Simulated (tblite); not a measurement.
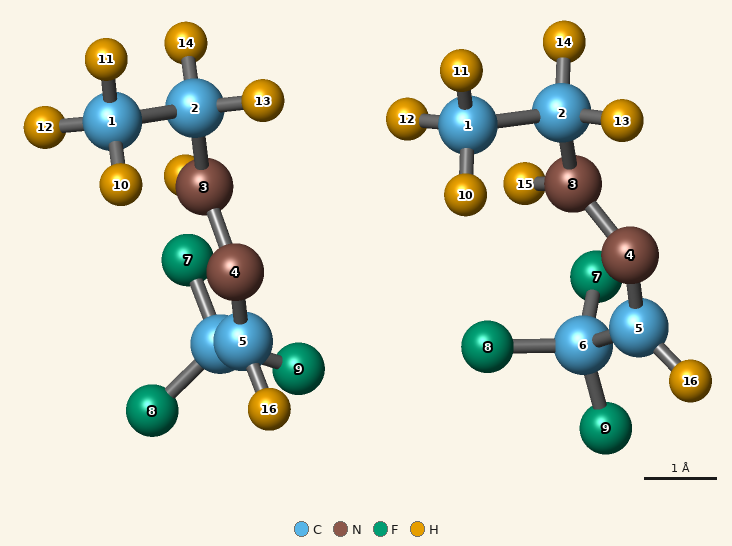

Two geometries of C4H7F3N2, drawn at one scale. One is the start of a relaxation, the other its converged end. Style: ball-and-stick. Shown from a free direction.

Level of theory: GFN2-xTB geometry optimisation, gas phase in tblite 0.8.0. 

Which one is relaxed?

Answer. The right one is the relaxed one. Over 158 geometry steps the energy falls by 8.51 kcal/mol. The atom that moves furthest after the best rigid fit is F9 (1.19 Å). Largest moves by element: F 1.19 Å, H 0.91 Å, N 0.52 Å, C 0.48 Å. Some distances before and after: N3–N4 1.355 → 1.299 Å, C6–F9 1.372 → 1.336 Å, N4–C5 1.301 → 1.273 Å, C1–C2 1.500 → 1.526 Å. Bond angles that change, for instance: N3–N4–C5 117.7° → 124.8°, N4–C5–C6 130.2° → 125.6°, H13–C2–H14 106.6° → 109.1°. Groups turn about C5–C6 by about 60°, C2–N3 by about 40°. Cost: 1.4 s on 1 thread of Arm Neoverse N1 (shared host).
